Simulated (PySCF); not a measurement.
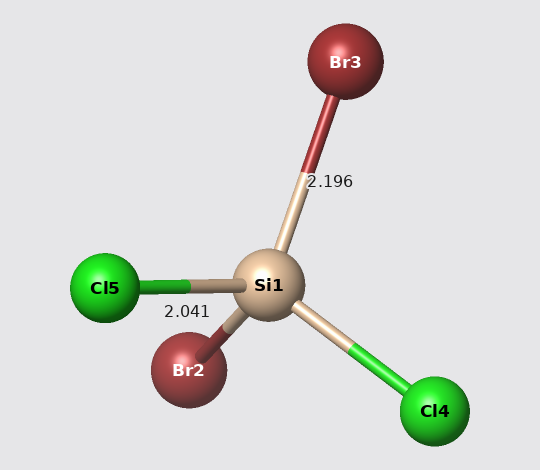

The numbers beside the sticks are distances in Å. Sticks don't show bond order. Computed geometry: PBE0-D3(BJ)/def2-SVP optimisation. No frequency run is at hand to confirm it as a minimum.

### Which of the marked bonds are single, double, triple or aromatic?

Si1–Br3 single; Si1–Cl5 single.

### Write the SMILES.

Cl[Si](Cl)(Br)Br

Cost: the PBE0-D3(BJ)/def2-SVP geometry optimisation behind this (5 atoms in its input) took 31 s (wall time) on one thread of Arm Neoverse V2, with a peak memory of 0.48 GiB. The host was shared, so the time is rough.
